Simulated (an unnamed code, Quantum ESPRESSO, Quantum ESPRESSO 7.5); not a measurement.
## The work function of Li(110), 5 layers, one monolayer of Ga on hollow sites, level by level

Wanted: work functions and the surface dipole of Li(110), 5 layers, one monolayer of Ga on hollow sites at several levels, with their cost.

Main program and level: Quantum ESPRESSO 7.5; plane-wave DFT, PBE, GBRV ultrasoft pseudopotentials (geometry and cross-check by the unnamed code with PAW datasets; geometry under PBE).

## (1) The starting structure

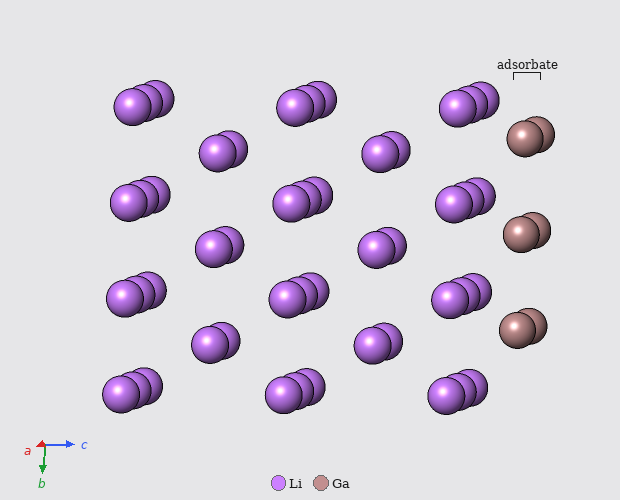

The cell as given, from the side, with the c axis across the page (lithium purple, gallium pink). 2×3×1 cells are drawn. Some periodic images of atoms are drawn too.

The cell holds 6 atoms: 5 Li and 1 Ga. Its edges and angles: a = 3.022 Å, b = 3.022 Å, c = 28.871 Å, α = 90.0°, β = 90.0°, γ = 70.5°. It derives from Li. Vacuum lies along c.

## (2) Geometry from the unnamed code

A relaxation in the unnamed code fixes the structure of this slab for the runs on it.

Contents of input.yaml:

```yaml
crystal:
  lattice:
    - [2.4678026663, -1.745, 0.0]
    - [2.4678026663, 1.745, 0.0]
    - [0.0, 0.0, 28.8712106654]
  atoms:
    - { symbol: Li, position: [0.0, 0.0, 0.2874836146] }
    - { symbol: Li, position: [0.5, 0.5, 0.3729598593] }
    - { symbol: Li, position: [0.0, 0.0, 0.4584361039] }
    - { symbol: Li, position: [0.5, 0.5, 0.5439123486] }
    - { symbol: Li, position: [0.0, 0.0, 0.6293885932] }
    - { symbol: Ga, position: [0.34, 0.34, 0.6935734647] }
kpoints:
  mp_grid: { grid: [8, 8, 1] }
hamiltonian:
  xc: pbe
scf:
  occupations: { method: fermi_dirac, width: 0.1 }
  convergence: { dr2_threshold: 1.0e-08 }
efield:
  axis: 3
  dipole_correction: true
  ramp_position: 0.97
  ramp_width: 0.04
relax:
  f_tol: 0.01
  constraints: [{ sites: [0, 1, 2] }]
output:
  write_potential: true
  write_density: true
  volumetric_format: npy
```

On the command line:

```sh
> dft run input.yaml --threads 4 --pin off --max-ram 8192MiB --backend cpu --events-out ev --progress --plain --runs-dir out
```

Numbers of over 12 decimals in the logs are rounded to 6 here.

The log of the run:

```text
Engine: dft, aarch64-unknown-linux-gnu
Pseudopotentials: kind: paw
Pseudopotential: Li, paw, valence charge 3, recommended cutoff 420 eV (normal), Li.paw
Pseudopotential: Ga, paw, valence charge 13, recommended cutoff 420 eV (normal), Ga.paw
Functional definition: PBE
  parameter kappa = 0.804
  parameter beta = 0.066725
  exchange = pbe_x(kappa = kappa, mu = beta*pi^2/3)
  correlation = pbe_c(beta = beta)
Crystal: 6 atoms, lattice volume = 248.657 Å³
Basis set: ecut = 420 eV, 4797 PW (Γ), exchange–correlation on 48×48×400 points (8 copies of the dense FFT grid, shifted against one another)
Bands: 20, of which v1, the nominal top of the filled ones, is band 14 counted from 1 (13 counted from 0)
Symmetry: 2 space group operations
Space group: Cm (ITA 8), of the structure as read, at distance tolerance 6.3e-5 Å
k-points: 21 of 64 (time reversal used)
Non-local potential: Li, projectors of the file, l = 0: 3, l = 1: 2, l = 2: 1
Non-local potential: Ga, projectors of the file, l = 0: 2, l = 1: 2, l = 2: 3, l = 3: 1
PAW form: soft (Blöchl's): semilocal exchange-correlation on the pseudo side does not see the compensation charge
PAW one-centre angular grid: Li, 110 points (default); XC on 64 Gauss nodes
PAW one-centre angular grid: Ga, 590 points (default); XC on 64 Gauss nodes
Initial density: superposition of atomic densities (neutral atoms: chi_scale 0, normalization atom), corrected by the library's trained network
Initial wavefunctions: pseudopotential atomic-orbital guess
Functional: x = pbe(κ = 0.804, μ = 0.219515), c = pbe(β = 0.066725)
SCF iter   1: F=—  HF=-4805.961509 eV  |F-HF|=—  |Δ(HF+E_count)|=         —  Δρ=2.62e-3  dr2=1.57e0  ethr=1.77e-3  p=-0.059 e·Å  D=-4.32e-2 V/Å  ΔV_dip=1.25 eV  dr2_dipole=1.05e0  V_vac-E_F(+/−)=4.36/3.12 eV  ⟨swp⟩=7.7  Hψ=2404  notcnv=0
efield: sawtooth ramp at fractional position 0.9700 (set: `efield.ramp_position`, or a place that a band, a saddle search or an elastic batch's reference lends), width 0.0400; the density the first Hamiltonian is built on has a dipole p = -0.059 e·Å; the dipole correction subtracts the counter field D = -4.32e-2 V/Å, which shifts the + side's vacuum level by +1.25 eV against the − side's; the planar-averaged density in the ramp window peaks in size at 1.4e-5 e/Å³
preconditioner: auto → LDOS  [metal: Δε(μ)=0.042 eV  Ē_g=4.549 eV  σ=0.100 eV  W_gap=0.10  n_scr=16 (ndim 8)  ℏωp=6.7 eV  f_vac=0.447  D(μ)=2.90/eV (n_scr^D=12)  β→1.0]
SCF iter   2: F=—  HF=-4805.924232 eV  |F-HF|=—  |Δ(HF+E_count)|=   3.73e-2  Δρ=7.02e-4  dr2=1.43e-2  ethr=1.77e-3  p=-0.046 e·Å  D=-3.38e-2 V/Å  ΔV_dip=0.98 eV  dr2_dipole=9.22e-3  V_vac-E_F(+/−)=4.26/3.28 eV  ⟨swp⟩=1.3  Hψ=605  notcnv=0
SCF iter   3: F=—  HF=-4805.924448 eV  |F-HF|=—  |Δ(HF+E_count)|=   2.16e-4  Δρ=4.13e-4  dr2=3.38e-4  ethr=5.11e-5  p=-0.048 e·Å  D=-3.51e-2 V/Å  ΔV_dip=1.01 eV  dr2_dipole=2.10e-5  V_vac-E_F(+/−)=4.29/3.28 eV  ⟨swp⟩=2.0  Hψ=586  notcnv=0
SCF iter   4: F=—  HF=-4805.924264 eV  |F-HF|=—  |Δ(HF+E_count)|=   1.84e-4  Δρ=2.13e-4  dr2=2.44e-4  ethr=1.21e-6  p=-0.048 e·Å  D=-3.48e-2 V/Å  ΔV_dip=1.01 eV  dr2_dipole=1.01e-4  V_vac-E_F(+/−)=4.29/3.28 eV  ⟨swp⟩=2.0  Hψ=584  notcnv=0
SCF iter   5: F=—  HF=-4805.924210 eV  |F-HF|=—  |Δ(HF+E_count)|=   5.39e-5  Δρ=2.90e-5  dr2=4.93e-6  ethr=8.73e-7  p=-0.048 e·Å  D=-3.47e-2 V/Å  ΔV_dip=1.00 eV  dr2_dipole=1.83e-7  V_vac-E_F(+/−)=4.29/3.29 eV  ⟨swp⟩=2.0  Hψ=527  notcnv=0
SCF iter   6: F=—  HF=-4805.924203 eV  |F-HF|=—  |Δ(HF+E_count)|=   6.90e-6  Δρ=6.98e-6  dr2=3.99e-7  ethr=1.76e-8  p=-0.047 e·Å  D=-3.45e-2 V/Å  ΔV_dip=1.00 eV  dr2_dipole=5.24e-8  V_vac-E_F(+/−)=4.29/3.29 eV  ⟨swp⟩=2.0  Hψ=506  notcnv=0
SCF iter   7: F=—  HF=-4805.924203 eV  |F-HF|=—  |Δ(HF+E_count)|=   1.45e-7  Δρ=2.37e-6  dr2=3.81e-8  ethr=1.42e-9  p=-0.047 e·Å  D=-3.45e-2 V/Å  ΔV_dip=0.99 eV  dr2_dipole=1.74e-9  V_vac-E_F(+/−)=4.29/3.29 eV  ⟨swp⟩=2.0  Hψ=518  notcnv=0
SCF iter   8: F=-4805.924203 eV  HF=-4805.924203 eV  |F-HF|=4.50e-9  |Δ(HF+E_count)|=   6.37e-9  Δρ=7.67e-7  dr2=3.85e-9  ethr=3.57e-11  p=-0.047 e·Å  D=-3.44e-2 V/Å  ΔV_dip=0.99 eV  dr2_dipole=3.29e-11  V_vac-E_F(+/−)=4.29/3.29 eV  ⟨swp⟩=8.1  Hψ=2313  notcnv=0
SCF 1 converged in 8 iterations: F = -4805.924203 eV  dr2 = 3.85e-9
  greatest PAW one-centre occupation: 1.000 electrons in one spin orbital (limit 2), on the Li atom at site 4 (counted from 0), in its partial waves of l = 0
relax step   1: F+E_penalty+E_count = -4805.92420347 eV  Δ(F+E_penalty+E_count) = +0.000e0 eV  max|allowed force component| = 5.146e-1 eV/Å  Δτ_max = 0.0000 Å  (8 SCF iters, accepted)
Initial density: handed on by an earlier stage of this run
Initial wavefunctions: those handed on with the density
iter 1 solved again at ethr=3.63e-4 eV; its pass at ethr=3.10e-3 eV (dr2=1.02e-1 eV) is discarded
SCF iter   1: F=—  HF=-4806.006270 eV  |F-HF|=—  |Δ(HF+E_count)|=         —  Δρ=2.17e-3  dr2=1.06e-1  ethr=3.63e-4  p=-0.047 e·Å  D=-3.44e-2 V/Å  ΔV_dip=0.99 eV  dr2_dipole=4.73e-5  V_vac-E_F(+/−)=4.31/3.32 eV  ⟨swp⟩=1.0  Hψ=1885  notcnv=0
efield: sawtooth ramp at fractional position 0.9700 (set: `efield.ramp_position`, or a place that a band, a saddle search or an elastic batch's reference lends), width 0.0400; the density the first Hamiltonian is built on has a dipole p = -0.047 e·Å; the dipole correction subtracts the counter field D = -3.44e-2 V/Å, which shifts the + side's vacuum level by +0.99 eV against the − side's; the planar-averaged density in the ramp window peaks in size at 5.9e-6 e/Å³
preconditioner: auto → LDOS  [metal: Δε(μ)=0.037 eV  Ē_g=4.540 eV  σ=0.100 eV  W_gap=0.09  n_scr=16 (ndim 8)  ℏωp=6.7 eV  f_vac=0.441  D(μ)=2.77/eV (n_scr^D=12)  β→1.0]
SCF iter   2: F=—  HF=-4805.996095 eV  |F-HF|=—  |Δ(HF+E_count)|=   1.02e-2  Δρ=1.62e-3  dr2=1.53e-2  ethr=3.63e-4  p=-0.051 e·Å  D=-3.71e-2 V/Å  ΔV_dip=1.07 eV  dr2_dipole=1.68e-3  V_vac-E_F(+/−)=4.35/3.28 eV  ⟨swp⟩=2.9  Hψ=661  notcnv=0
SCF iter   3: F=—  HF=-4805.993768 eV  |F-HF|=—  |Δ(HF+E_count)|=   2.33e-3  Δρ=3.99e-4  dr2=1.11e-3  ethr=5.45e-5  p=-0.048 e·Å  D=-3.52e-2 V/Å  ΔV_dip=1.02 eV  dr2_dipole=1.43e-4  V_vac-E_F(+/−)=4.31/3.29 eV  ⟨swp⟩=2.2  Hψ=712  notcnv=0
SCF iter   4: F=—  HF=-4805.993499 eV  |F-HF|=—  |Δ(HF+E_count)|=   2.69e-4  Δρ=1.47e-4  dr2=1.19e-4  ethr=3.98e-6  p=-0.049 e·Å  D=-3.56e-2 V/Å  ΔV_dip=1.03 eV  dr2_dipole=2.01e-7  V_vac-E_F(+/−)=4.32/3.29 eV  ⟨swp⟩=2.0  Hψ=591  notcnv=0
[...]
SCF iter   4: F=—  HF=-4806.007438 eV  |F-HF|=—  |Δ(HF+E_count)|=   3.19e-6  Δρ=1.90e-4  dr2=1.19e-4  ethr=6.45e-6  p=-0.050 e·Å  D=-3.65e-2 V/Å  ΔV_dip=1.05 eV  dr2_dipole=1.16e-6  V_vac-E_F(+/−)=4.34/3.29 eV  ⟨swp⟩=2.0  Hψ=510  notcnv=0
SCF iter   5: F=—  HF=-4806.007389 eV  |F-HF|=—  |Δ(HF+E_count)|=   4.88e-5  Δρ=4.15e-5  dr2=1.00e-5  ethr=4.26e-7  p=-0.050 e·Å  D=-3.64e-2 V/Å  ΔV_dip=1.05 eV  dr2_dipole=2.15e-6  V_vac-E_F(+/−)=4.34/3.29 eV  ⟨swp⟩=2.0  Hψ=573  notcnv=0
SCF iter   6: F=—  HF=-4806.007405 eV  |F-HF|=—  |Δ(HF+E_count)|=   1.67e-5  Δρ=1.04e-5  dr2=2.18e-6  ethr=3.57e-8  p=-0.050 e·Å  D=-3.64e-2 V/Å  ΔV_dip=1.05 eV  dr2_dipole=1.01e-6  V_vac-E_F(+/−)=4.34/3.29 eV  ⟨swp⟩=2.0  Hψ=570  notcnv=0
SCF iter   7: F=—  HF=-4806.007383 eV  |F-HF|=—  |Δ(HF+E_count)|=   2.26e-5  Δρ=2.66e-6  dr2=3.46e-7  ethr=7.77e-9  p=-0.050 e·Å  D=-3.64e-2 V/Å  ΔV_dip=1.05 eV  dr2_dipole=1.23e-7  V_vac-E_F(+/−)=4.34/3.29 eV  ⟨swp⟩=1.0  Hψ=420  notcnv=0
SCF iter   8: F=—  HF=-4806.007383 eV  |F-HF|=—  |Δ(HF+E_count)|=   1.25e-8  Δρ=8.35e-7  dr2=3.14e-8  ethr=1.24e-9  p=-0.050 e·Å  D=-3.64e-2 V/Å  ΔV_dip=1.05 eV  dr2_dipole=9.68e-9  V_vac-E_F(+/−)=4.34/3.29 eV  ⟨swp⟩=1.0  Hψ=420  notcnv=0
SCF iter   9: F=-4806.007383 eV  HF=-4806.007383 eV  |F-HF|=4.43e-10  |Δ(HF+E_count)|=  5.68e-10  Δρ=1.18e-7  dr2=3.94e-10  ethr=3.57e-11  p=-0.050 e·Å  D=-3.64e-2 V/Å  ΔV_dip=1.05 eV  dr2_dipole=1.32e-10  V_vac-E_F(+/−)=4.34/3.29 eV  ⟨swp⟩=7.2  Hψ=2095  notcnv=0
SCF 3 converged in 9 iterations: F = -4806.007383 eV  dr2 = 3.94e-10
relax step   3: F+E_penalty+E_count = -4806.00738287 eV  Δ(F+E_penalty+E_count) = -1.391e-2 eV  max|allowed force component| = 2.958e-2 eV/Å  Δτ_max = 0.0994 Å  (9 SCF iters, accepted)
[...]
relax step   4: F+E_penalty+E_count = -4806.00951668 eV  Δ(F+E_penalty+E_count) = -2.134e-3 eV  max|allowed force component| = 1.032e-2 eV/Å  Δτ_max = 0.0881 Å  (8 SCF iters, accepted)
[...]
relax step   5: F+E_penalty+E_count = -4806.00970102 eV  Δ(F+E_penalty+E_count) = -1.843e-4 eV  max|allowed force component| = 2.954e-3 eV/Å  Δτ_max = 0.0267 Å  (6 SCF iters, accepted)
[...]
relax step   6: F+E_penalty+E_count = -4806.00976989 eV  Δ(F+E_penalty+E_count) = -6.888e-5 eV  max|allowed force component| = 1.700e-3 eV/Å  Δτ_max = 0.0259 Å  (6 SCF iters, accepted)
SCF iter   1: F=—  HF=-4806.009829 eV  |F-HF|=—  |Δ(HF+E_count)|=         —  Δρ=3.00e-4  dr2=2.12e-4  ethr=1.24e-5  p=-0.050 e·Å  D=-3.67e-2 V/Å  ΔV_dip=1.06 eV  dr2_dipole=3.24e-5  V_vac-E_F(+/−)=4.34/3.28 eV  ⟨swp⟩=2.5  Hψ=997  notcnv=0  defer=1
efield: sawtooth ramp at fractional position 0.9700 (set: `efield.ramp_position`, or a place that a band, a saddle search or an elastic batch's reference lends), width 0.0400; the density the first Hamiltonian is built on has a dipole p = -0.050 e·Å; the dipole correction subtracts the counter field D = -3.67e-2 V/Å, which shifts the + side's vacuum level by +1.06 eV against the − side's; the planar-averaged density in the ramp window peaks in size at 7.1e-6 e/Å³
preconditioner: auto → LDOS  [metal: Δε(μ)=0.030 eV  Ē_g=4.541 eV  σ=0.100 eV  W_gap=0.07  n_scr=16 (ndim 8)  ℏωp=6.7 eV  f_vac=0.439  D(μ)=2.73/eV (n_scr^D=12)  β→1.0]
SCF iter   2: F=—  HF=-4806.009811 eV  |F-HF|=—  |Δ(HF+E_count)|=   1.82e-5  Δρ=6.31e-5  dr2=5.21e-5  ethr=7.57e-7  p=-0.050 e·Å  D=-3.67e-2 V/Å  ΔV_dip=1.06 eV  dr2_dipole=1.51e-5  V_vac-E_F(+/−)=4.34/3.28 eV  ⟨swp⟩=2.0  Hψ=627  notcnv=0  defer=1
SCF iter   3: F=—  HF=-4806.009824 eV  |F-HF|=—  |Δ(HF+E_count)|=   1.30e-5  Δρ=9.70e-6  dr2=2.09e-6  ethr=1.86e-7  p=-0.050 e·Å  D=-3.67e-2 V/Å  ΔV_dip=1.06 eV  dr2_dipole=9.39e-7  V_vac-E_F(+/−)=4.34/3.28 eV  ⟨swp⟩=1.9  Hψ=451  notcnv=0  defer=1
SCF iter   4: F=—  HF=-4806.009799 eV  |F-HF|=—  |Δ(HF+E_count)|=   2.49e-5  Δρ=7.93e-6  dr2=2.70e-7  ethr=7.45e-9  p=-0.050 e·Å  D=-3.67e-2 V/Å  ΔV_dip=1.06 eV  dr2_dipole=1.26e-7  V_vac-E_F(+/−)=4.34/3.28 eV  ⟨swp⟩=2.0  Hψ=569  notcnv=0  defer=1
SCF iter   5: F=—  HF=-4806.009799 eV  |F-HF|=—  |Δ(HF+E_count)|=   5.09e-8  Δρ=2.83e-6  dr2=1.85e-8  ethr=9.63e-10  p=-0.050 e·Å  D=-3.67e-2 V/Å  ΔV_dip=1.06 eV  dr2_dipole=1.28e-10  V_vac-E_F(+/−)=4.34/3.28 eV  ⟨swp⟩=2.0  Hψ=568  notcnv=0  defer=1
SCF iter   6: F=-4806.009799 eV  HF=-4806.009799 eV  |F-HF|=2.56e-9  |Δ(HF+E_count)|=   6.24e-9  Δρ=6.57e-7  dr2=2.52e-9  ethr=3.57e-11  p=-0.050 e·Å  D=-3.67e-2 V/Å  ΔV_dip=1.06 eV  dr2_dipole=9.92e-10  V_vac-E_F(+/−)=4.34/3.28 eV  ⟨swp⟩=8.2  Hψ=2192  notcnv=0
SCF 7 converged in 6 iterations: F = -4806.009799 eV  dr2 = 2.52e-9
relax step   7: F+E_penalty+E_count = -4806.00979890 eV  Δ(F+E_penalty+E_count) = -2.901e-5 eV  max|allowed force component| = 1.386e-3 eV/Å  Δτ_max = 0.0191 Å  (6 SCF iters, accepted)
NSCF: frozen V_eff on 21 k-points
the band table was solved once a step of the walk had ended and its energy, with any forces and stress, was formed, with the checks that follow a solve (2520 applications of the Hamiltonian). They found nothing against the state; the energy, forces and stress were not computed again (output.eigenvalues in the input reference)
SCF converged after 6 iterations
Free energy (F): -4806.009799 eV
Harris-Foulkes:  -4806.009799 eV  (|F-HF|=2.56e-9)
Internal energy: -4805.916315 eV  (E = F + TS)
E sigma→0 (E₀):  -4805.963057 eV
Entropy (-TS):   -0.093484 eV (-15.581 meV/atom)
Fermi energy:    -0.749923 eV
Dipole field:    D = -0.036694 V/Å  (p = -0.050424 e·Å, saw-weighted, corrected)
Work function:   Φ+ = 4.3435 eV   Φ− = 3.2841 eV
Levels:          The Fermi level and band energies are counted from a zero that moves with the ramp; work functions are not
--- Per-component energies (eV) ---
  E_band       = -651.606796
  E_kinetic    = 218.470752
  E_local      = -13874.625488  (includes V_loc(G=0)·N_el)
  E_nonlocal   = 255.134055
  E_hartree    = 6667.751417
  E_xc         = -118.325580
  E_vxc        = -120.945879  (∫ρ·V_xc dr)
  E_paw        = -2089.754702  (= ΣΔE_a)
  E_vpaw       = -467.502507  (= ΣTr[D̂ρ^β])
  E_aug_tail   = -0.000069  (compensation charges beyond the density's cutoff)
  E_efield     = 0.000925  (sawtooth field / dipole correction)
  E_vefield    = 2.353682  (∫n·V_field dr)
  E_ewald      = 4135.432376
  E_smearing   = -0.093484  (= −TS)
  E_closure    = -0.000000  (closes the sum)
  Σ components = -4806.009799   (vs F -4806.009799, Δ=0.00e0)
--- Forces (eV/Å), atoms counted from 1 ---
  atom   1  Li    -0.00008611     0.00000000     0.09349373
  atom   2  Li     0.00018302     0.00000000    -0.05077688
  atom   3  Li    -0.00063243     0.00000000    -0.04228368
  atom   4  Li    -0.00038958     0.00000000    -0.00016905
  atom   5  Li     0.00138613     0.00000000    -0.00015210
  atom   6  Ga    -0.00046317     0.00000000    -0.00011908
  max |Σ_I F_I| component: 7.06e-6 eV/Å
--- Band table (eV; the first three rows and the last of 21) ---
  k-point 0: bands = [... 10 lower, -8.7321, -4.1409, -3.7271, -3.0458, -2.2021, -1.2734, -0.5637, 2.1746, ... 2 higher]
  k-point 1: bands = [... 10 lower, -8.4574, -3.9225, -3.5071, -2.8211, -1.9663, -1.0171, -0.2820, 2.4126, ... 2 higher]
  k-point 2: bands = [... 10 lower, -7.6333, -3.2677, -2.8532, -2.1650, -1.2933, -0.2869, 0.5530, 1.8407, ... 2 higher]
  k-point 20: bands = [... 10 lower, -3.1816, -2.2364, -0.3319, 0.2367, 1.1774, 2.1753, 2.3993, 2.5547, ... 2 higher]
--- Relaxed structure (7 steps of the walk, 7 accepted, 0 SCFs on fresh bases) ---
  F+E_penalty+E_count = -4806.00979890 eV   max|allowed force component| = 1.386e-3 eV/Å
  atoms:
    - { symbol: Li, position: [0.0, 0.0, 0.287484] }
    - { symbol: Li, position: [0.5, 0.5, 0.372960] }
    - { symbol: Li, position: [0.0, 0.0, 0.458436] }
    - { symbol: Li, position: [0.482114, 0.482114, 0.541921] }
    - { symbol: Li, position: [-0.030780, -0.030780, 0.625861] }
    - { symbol: Ga, position: [0.400705, 0.400705, 0.698460] }
```

Wall time 11 s (4 threads of Arm Neoverse V2, shared host); peak memory 0.52 GiB.

Step by step:

| step | energy less that of the first step (eV) | largest force component (eV/Å) |
| --- | --- | --- |
| 1 | 0.0000 | 0.5146 |
| 2 | -0.0693 | 0.1087 |
| 3 | -0.0832 | 0.0296 |
| 4 | -0.0853 | 0.0103 |
| 5 | -0.0855 | 0.0030 |
| 6 | -0.0856 | 0.0017 |
| 7 | -0.0856 | 0.0014 |

Forces are held to the 2 operations that the run works with; a distortion that breaks them can't arise in this run.

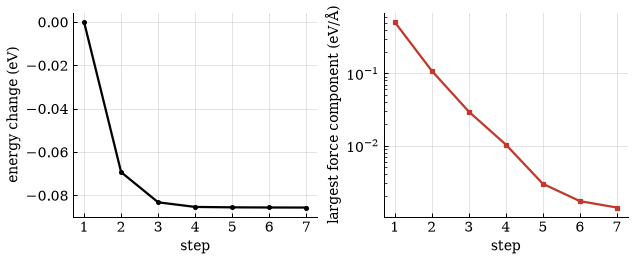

Energy and largest force along the relaxation.

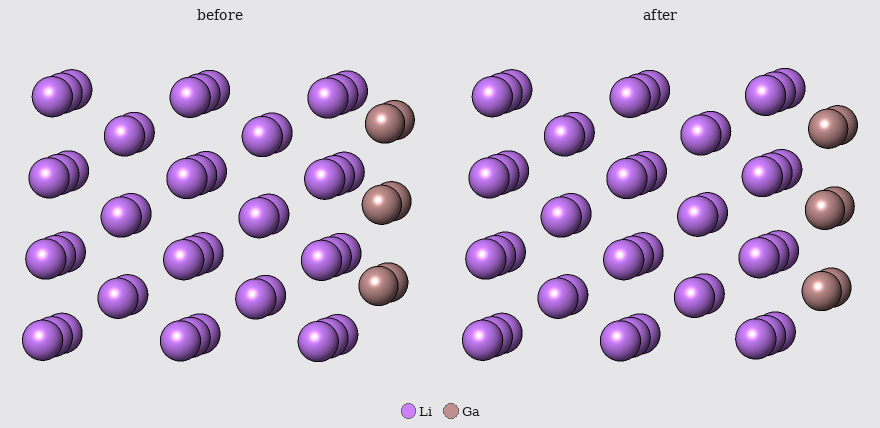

Before and after, at one scale.

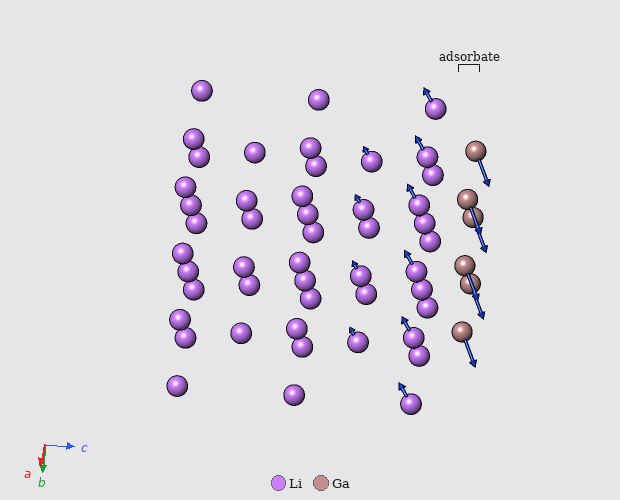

Displacements in the relaxation, exaggerated; the longest in the cell stands for 0.33 Å. 2×3×1 cells are drawn. Some periodic images of atoms are drawn too.

The atoms that moved most (Å):

| atom | dx | dy | dz | length |
| --- | --- | --- | --- | --- |
| Ga6 | 0.300 | 0.000 | 0.141 | 0.331 |
| Li5 | -0.152 | 0.000 | -0.102 | 0.183 |
| Li4 | -0.088 | 0.000 | -0.057 | 0.105 |

The relaxed structure:

```cif
data_structure
_symmetry_space_group_name_H-M 'P 1'
_symmetry_Int_Tables_number 1
_cell_length_a 3.0224
_cell_length_b 3.0224
_cell_length_c 28.8712
_cell_angle_alpha 90.000
_cell_angle_beta 90.000
_cell_angle_gamma 70.529
_cell_volume 248.66
loop_
_atom_site_label
_atom_site_type_symbol
_atom_site_fract_x
_atom_site_fract_y
_atom_site_fract_z
_atom_site_occupancy
Li1 Li 0.00000 0.00000 0.28748 1
Li2 Li 0.50000 0.50000 0.37296 1
Li3 Li 0.00000 0.00000 0.45844 1
Li4 Li 0.48211 0.48211 0.54192 1
Li5 Li 0.96922 0.96922 0.62586 1
Ga6 Ga 0.40070 0.40070 0.69846 1
```

The relaxation lowers the energy by 14 meV an atom. Held were the atoms numbered 1, 2 and 3; the forces quoted are those on the free ones.

This step gave:

* free energy: -4806.0098 eV
* energy at zero smearing: -4805.9631 eV
* smearing term TS: 0.09348 eV
* Fermi energy: -0.7499 eV
* symmetry operations: 2
* work function of the upper face: 4.344 eV
* work function of the lower face: 3.284 eV
* dipole along the normal: -0.05042 e·Å

[end of part 1 of 6]

[Logs are printed without paths, hosts, clocks, repeated set-up lines and the standing remarks that a program may print on its own settings, such as how far it seeks lower states.]

[Hosts, paths, dates, database ids (printed as entryN), source tags and the programs' standing remarks are cut or masked in the printed files.]

[Maps of the electrostatic potential energy from the unnamed code leave out the sawtooth potential of an applied field or a dipole correction, so their vacuum need not be flat; planar profiles and work functions include it.]
